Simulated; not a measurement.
Single-point calculation of CeTe₂

System: CeTe₂ (P4/nmm, 6 atoms in the cell).
Method: DFT PBE, scalar-relativistic, plane waves, PAW, no spin polarisation.

The structure was built on a prototype by a generator; it need not be a known phase. Figures and captions count atoms from 1; the log counts them from 0 in places.

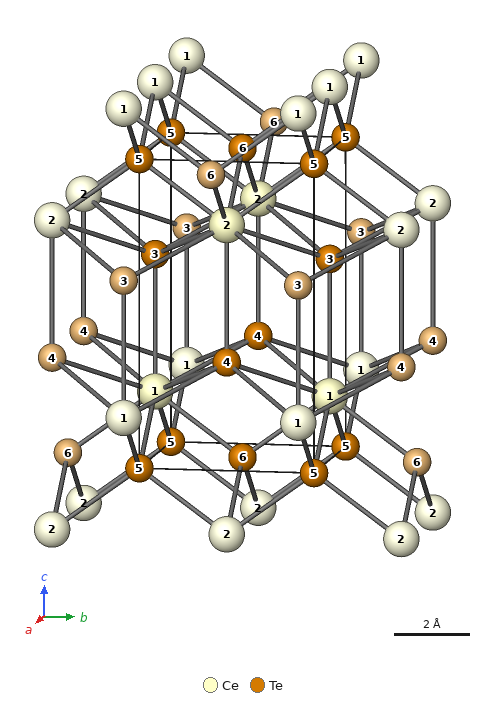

Fig. 1: The input geometry (ball-and-stick view of the cell of the calculation, seen slightly off an axis; neighbours outside the cell are drawn fainter; atoms are numbered from 1 in the order of the input).

### Input file
```yaml
crystal:
  lattice:
    - [4.74364471, 0.0, 0.0]
    - [0.0, 4.74364471, 0.0]
    - [0.0, 0.0, 8.36312642]
  atoms:
    - { symbol: Ce, position: [0.5, 0.0, 0.2058] }
    - { symbol: Ce, position: [0.0, 0.5, 0.7942] }
    - { symbol: Te, position: [0.5, 0.0, 0.6497] }
    - { symbol: Te, position: [0.0, 0.5, 0.3503] }
    - { symbol: Te, position: [0.0, 0.0, 0.0] }
    - { symbol: Te, position: [0.5, 0.5, 0.0] }
basis:
  ecutwfc: 420
kpoints:
  mp_grid: { grid: [4, 4, 2] }
hamiltonian:
  xc: pbe
scf:
  occupations: { method: gaussian, width: 0.1 }
output:
  forces: true
  stress: true
  eigenvalues: true
```

Run on 8 threads of Arm Neoverse V1, 24 GiB of memory available, shared host.

Launched with:
```bash
dft run input.yaml --threads 8 --pin off --max-ram 14336MiB --backend cpu --events-out ev --progress --plain --runs-dir out
```

### The program's output
```
band count auto-derived: 63 (N_el = 88.0; filled up to band 44; 53 by the electrons, moments and atoms)
Engine: dft, aarch64-unknown-linux-gnu
Pseudopotentials: kind: paw
Pseudopotential: Ce, paw, valence charge 12, recommended cutoff 420 eV (normal), Ce.paw
Pseudopotential: Te, paw, valence charge 16, recommended cutoff 420 eV (normal), Te.paw
Functional definition: PBE
  parameter kappa = 0.804
  parameter beta = 0.06672455060314922
  exchange = pbe_x(kappa = kappa, mu = beta*pi^2/3)
  correlation = pbe_c(beta = beta)
Crystal: 6 atoms, lattice volume = 188.188 Å³
Basis set: ecut = 420 eV, 3635 PW (Γ), exchange–correlation on 64×64×120 points (8 copies of the dense FFT grid, shifted against one another)
Bands: 63, of which v1, the nominal top of the filled ones, is band 44 counted from 1 (43 counted from 0)
Symmetry: 16 space group operations
Space group: P4/nmm (ITA 129), of the structure as read, at distance tolerance 5.7e-5 Å
k-points: 12 of 32
Non-local potential: Ce, projectors of the file, l = 0: 3, l = 1: 2, l = 2: 2, l = 3: 3
Non-local potential: Te, projectors of the file, l = 0: 2, l = 1: 2, l = 2: 2, l = 3: 2
PAW form: soft (Blöchl's): semilocal exchange-correlation on the pseudo side does not see the compensation charge
PAW one-centre angular grid: Ce, 590 points (default); XC on 64 Gauss nodes
PAW one-centre angular grid: Te, 590 points (default); XC on 64 Gauss nodes
Initial density: superposition of atomic densities (neutral atoms: chi_scale 0, normalization atom), corrected by the library's trained network
Initial wavefunctions: pseudopotential atomic-orbital guess
Functional: x = pbe(κ = 0.804, μ = 0.2195149727645171), c = pbe(β = 0.06672455060314922)
SCF iter   1: F=—  HF=-41076.089940 eV  |F-HF|=—  |Δ(HF+E_count)|=         —  Δρ=8.55e-3  dr2=6.43e-2  ethr=1.77e-3  ⟨swp⟩=6.2  Hψ=2999  notcnv=0
preconditioner: auto → LDOS  [insulator: Δε(μ)=0.190 eV  Ē_g=8.986 eV  σ=0.100 eV  W_gap=0.66  n_scr=46 (ndim 8)  ℏωp=18.0 eV  f_vac=0.011  D(μ)=5.46/eV (n_scr^D=38)  ε∞_Penn≈5.0  β→1.0]
SCF iter   2: F=—  HF=-41076.146082 eV  |F-HF|=—  |Δ(HF+E_count)|=   5.61e-2  Δρ=8.16e-3  dr2=2.58e-1  ethr=7.31e-5  ⟨swp⟩=2.0  Hψ=1608  notcnv=0  defer=23
preconditioner: auto → Resta (q_TF=auto, 2.404 Å⁻¹)  ε∞=5.0  [insulator: Δε(μ)=0.135 eV  Ē_g=8.951 eV  σ=0.100 eV  W_gap=0.63  n_scr=46 (ndim 8)  ℏωp=18.0 eV  f_vac=0.009  D(μ)=6.91/eV (n_scr^D=46)  ε∞_Penn≈5.0  β→0.5]
SCF iter   3: F=—  HF=-41076.153471 eV  |F-HF|=—  |Δ(HF+E_count)|=   7.39e-3  Δρ=1.44e-2  dr2=5.16e-1  ethr=7.31e-5  ⟨swp⟩=2.0  Hψ=1200  notcnv=0  defer=23
SCF iter   4: F=—  HF=-41076.126226 eV  |F-HF|=—  |Δ(HF+E_count)|=   2.72e-2  Δρ=2.57e-3  dr2=1.34e-2  ethr=7.31e-5  ⟨swp⟩=2.0  Hψ=979  notcnv=0  defer=23
SCF iter   5: F=—  HF=-41076.126362 eV  |F-HF|=—  |Δ(HF+E_count)|=   1.36e-4  Δρ=7.86e-4  dr2=1.61e-3  ethr=1.52e-5  ⟨swp⟩=2.0  Hψ=911  notcnv=0  defer=21
SCF iter   6: F=—  HF=-41076.126238 eV  |F-HF|=—  |Δ(HF+E_count)|=   1.24e-4  Δρ=3.26e-4  dr2=2.70e-4  ethr=1.83e-6  ⟨swp⟩=1.0  Hψ=734  notcnv=0  defer=21
SCF iter   7: F=—  HF=-41076.126225 eV  |F-HF|=—  |Δ(HF+E_count)|=   1.33e-5  Δρ=1.11e-4  dr2=3.15e-5  ethr=3.07e-7  ⟨swp⟩=1.7  Hψ=756  notcnv=0  defer=21
SCF iter   8: F=—  HF=-41076.126119 eV  |F-HF|=—  |Δ(HF+E_count)|=   1.05e-4  Δρ=3.68e-5  dr2=3.40e-6  ethr=3.58e-8  ⟨swp⟩=1.2  Hψ=755  notcnv=0  defer=22
SCF iter   9: F=—  HF=-41076.126119 eV  |F-HF|=—  |Δ(HF+E_count)|=   1.14e-7  Δρ=7.81e-6  dr2=1.58e-7  ethr=3.87e-9  ⟨swp⟩=1.5  Hψ=742  notcnv=0  defer=22
SCF iter  10: F=-41076.126119 eV  HF=-41076.126119 eV  |F-HF|=7.28e-12  |Δ(HF+E_count)|=   1.31e-8  Δρ=8.42e-7  dr2=1.79e-9  ethr=1.14e-10  ⟨swp⟩=10.3  Hψ=2941  notcnv=0
SCF 1 converged in 10 iterations: F = -41076.126119 eV  dr2 = 1.79e-9
  greatest PAW one-centre occupation: 0.998 electrons in one spin orbital (limit 2), on the Te atom at site 5 (counted from 0), in its partial waves of l = 2
```

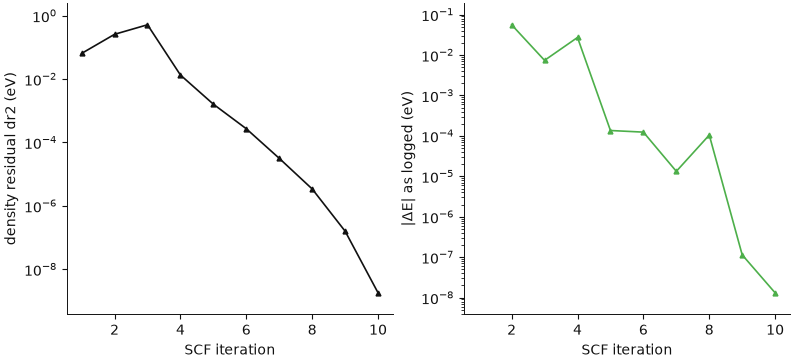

Fig. 2: Convergence of the self-consistent field: density residual dr2 and size of the energy change against the SCF iteration. The residual falls unevenly and jumps up by a factor of two or more 2 times on the way down.

```
SCF converged after 10 iterations
Free energy (F): -41076.126119 eV
Harris-Foulkes:  -41076.126119 eV  (|F-HF|=7.28e-12)
Internal energy: -41076.096685 eV  (E = F + TS)
E sigma→0 (E₀):  -41076.111402 eV
Entropy (-TS):   -0.029434 eV (-4.906 meV/atom)
Fermi energy:    10.850684 eV
--- Per-component energies (eV) ---
  E_band       = -999.140458
  E_kinetic    = 1472.799423
  E_local      = -6449.326353  (includes V_loc(G=0)·N_el)
  E_nonlocal   = -1322.620715
  E_hartree    = 3834.438167
  E_xc         = -947.787966
  E_vxc        = -917.773327  (∫ρ·V_xc dr)
  E_paw        = -29608.199618  (= ΣΔE_a)
  E_vpaw       = -1451.094130  (= ΣTr[D̂ρ^β])
  E_aug_tail   = -0.000711  (compensation charges beyond the density's cutoff)
  E_ewald      = -8055.398914
  E_smearing   = -0.029434  (= −TS)
  E_closure    = 0.000000  (closes the sum)
  Σ components = -41076.126119   (vs F -41076.126119, Δ=0.00e0)
--- Forces (eV/Å), atoms counted from 1 ---
  atom   1  Ce     0.00000000     0.00000000     3.54350598
  atom   2  Ce     0.00000000     0.00000000    -3.54350598
  atom   3  Te     0.00000000     0.00000000    -0.52242874
  atom   4  Te     0.00000000     0.00000000     0.52242874
  atom   5  Te     0.00000000     0.00000000     0.00000000
  atom   6  Te     0.00000000     0.00000000     0.00000000
  max |Σ_I F_I| component: 0.00e0 eV/Å
--- Stress (GPa, compression-positive) ---
        4.530456       0.000000       0.000000
        0.000000       4.530456       0.000000
        0.000000       0.000000       6.515974
  P = ⅓ Tr σ = 5.1923 GPa (51.923 kbar)
--- Band table (eV; the first three rows and the last of 12) ---
  k-point 0: bands = ["-26.0985", "-26.0886", "-26.0639", "-26.0484", "-26.0484", "-26.0379", "-26.0379", "-26.0307", "-26.0273", "-26.0065", "-25.2103", "-25.2092", "-25.2064", "-25.2060", "-25.2059", "-25.2052", "-25.2045", "-25.2045", "-25.2033", "-25.2033", "-24.0315", "-24.0043", "-7.2602", "-6.9350", "-6.9350", "-6.8957", "-6.8608", "-6.8608", "-1.4856", "0.4362", "0.7129", "0.7738", "6.1999", "6.1999", "6.6308", "7.4671", "8.5515", "9.1854", "9.1854", "9.2856", "9.2856", "10.9007", "10.9242", "10.9242", "10.9620", "11.0008", "11.0399", "11.0404", "11.0504", "11.0504", "11.0822", "11.2197", "11.2197", "11.2540", "11.2540", "11.3494", "11.4291", "11.4291", "12.0495", "12.1798", "12.6627", "12.7974", "12.8318"]
  k-point 1: bands = ["-26.0985", "-26.0886", "-26.0639", "-26.0484", "-26.0484", "-26.0379", "-26.0379", "-26.0307", "-26.0273", "-26.0065", "-25.2103", "-25.2092", "-25.2064", "-25.2060", "-25.2059", "-25.2052", "-25.2045", "-25.2045", "-25.2033", "-25.2033", "-24.0311", "-24.0047", "-7.2510", "-6.9336", "-6.9336", "-6.9087", "-6.8622", "-6.8622", "-1.4008", "0.2828", "0.4363", "1.1372", "6.1989", "6.1989", "6.2883", "7.4539", "8.7898", "8.7898", "9.7391", "10.0289", "10.0404", "10.0404", "10.4981", "10.4981", "10.9019", "11.0012", "11.0395", "11.0489", "11.0769", "11.1530", "11.1530", "11.1622", "11.1622", "11.1703", "11.2852", "11.2852", "11.5104", "11.5104", "12.0891", "12.2466", "12.7768", "13.0792", "13.5337"]
  k-point 2: bands = ["-26.0926", "-26.0802", "-26.0675", "-26.0497", "-26.0468", "-26.0418", "-26.0398", "-26.0389", "-26.0242", "-26.0095", "-25.2102", "-25.2094", "-25.2062", "-25.2058", "-25.2058", "-25.2052", "-25.2045", "-25.2043", "-25.2036", "-25.2035", "-24.0232", "-24.0039", "-7.2411", "-7.0502", "-6.9190", "-6.9177", "-6.9020", "-6.8653", "-1.1502", "0.1831", "0.7338", "0.8441", "6.4072", "6.4834", "6.8447", "7.3318", "8.4410", "8.6217", "9.1390", "9.2310", "9.4949", "9.8707", "10.2449", "10.4653", "11.0133", "11.0176", "11.0362", "11.0555", "11.0565", "11.1065", "11.1271", "11.1463", "11.1592", "11.2261", "11.2965", "11.3037", "11.3107", "11.3262", "12.5600", "12.6154", "12.9685", "13.4226", "13.6824"]
  k-point 11: bands = ["-26.0746", "-26.0746", "-26.0654", "-26.0654", "-26.0617", "-26.0617", "-26.0365", "-26.0365", "-26.0112", "-26.0112", "-25.2105", "-25.2105", "-25.2056", "-25.2056", "-25.2053", "-25.2053", "-25.2047", "-25.2047", "-25.2033", "-25.2033", "-24.0003", "-24.0003", "-7.2017", "-7.2017", "-6.9663", "-6.9663", "-6.9660", "-6.9660", "-0.1624", "-0.1624", "0.7684", "0.7684", "5.4573", "5.4573", "7.7183", "7.7183", "8.6967", "8.6967", "9.3075", "9.3075", "9.7873", "9.7873", "10.1140", "10.1140", "10.9776", "10.9776", "10.9826", "10.9826", "11.0000", "11.0000", "11.0949", "11.0949", "11.1588", "11.1588", "11.1591", "11.1591", "11.7502", "11.7502", "13.2930", "13.2930", "13.4142", "13.4142", "14.8320"]
```

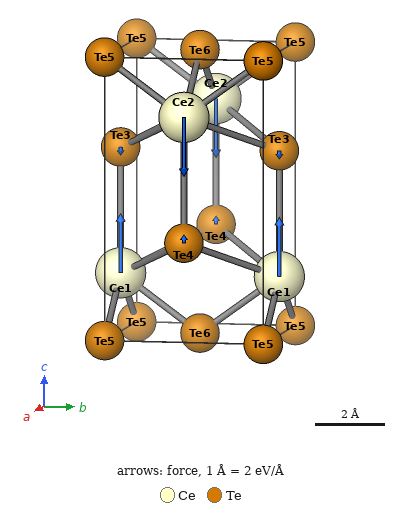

Fig. 3: Forces on the atoms as blue arrows (ball-and-stick view of the cell of the calculation, seen slightly off an axis; atoms are numbered from 1 in the order of the input). The largest act on Ce1, Ce2 (3.54 eV/Å). The geometry is not a stationary point of this energy.

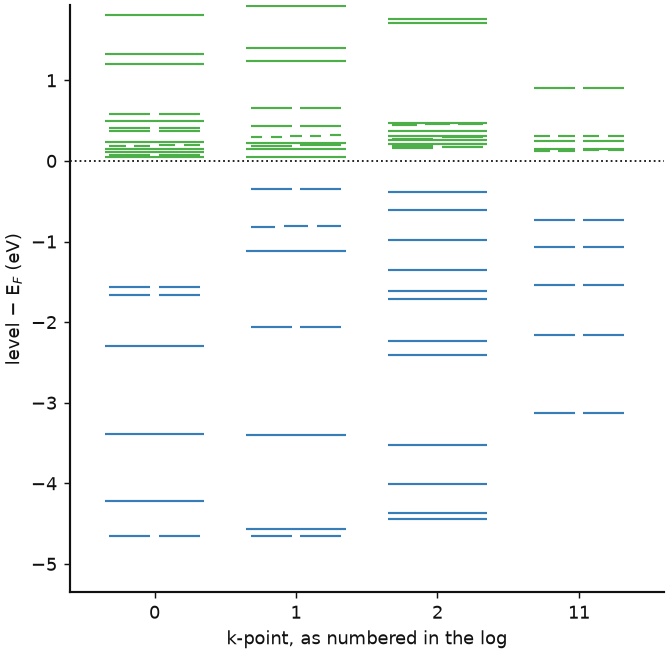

Fig. 4: Kohn–Sham levels near the Fermi level (dotted) at the few k-points that the log prints; levels within 0.02 eV of each other stand side by side. The system is metallic on the full mesh.

### Results in brief

- outcome: converged
- space group (tolerance 0.01 Å): P4/nmm (129)
- electrons treated: 88
- free energy: −41076.1261 eV
- Fermi energy: 10.851 eV
- gap on the k-point mesh: none (metallic)
- pressure: 5.19 GPa
- largest force (length of the vector): 3.544 eV/Å
- wall time: 1.6 s (CPU time 11 s)
- peak memory: 0.84 GiB

### Remarks

The f shell of Ce is treated without spin polarisation, U or localised f states, so volume, moduli and energies can differ much from those of the real material. The cell is under a pressure of 5.2 GPa at this level, so it is not at its equilibrium volume.
